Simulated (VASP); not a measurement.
# Y(0001), layer by layer

A slab of 8 layers with Y(0001) faces, relaxed. Calculated in VASP with the PBEsol functional (a plane-wave cutoff of 320 eV and 12 × 12 × 1 k-points). The map gives each layer's density of states an atom. Energies come in steps of 0.2 eV.

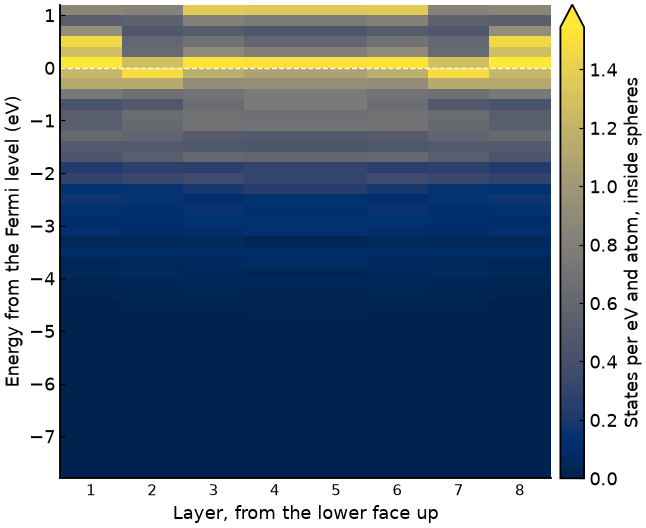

On average between 0 and 1 eV the outermost layers have 1.2 states per eV and atom, the middle layer 0.82.

The run (VASP, SCF, PBEsol, Y, 8 atoms, k-mesh 12×12×1, cutoff 320 eV) took 63 s on 4 MPI ranks of Intel Xeon 6975P-C (Granite Rapids), shared host.
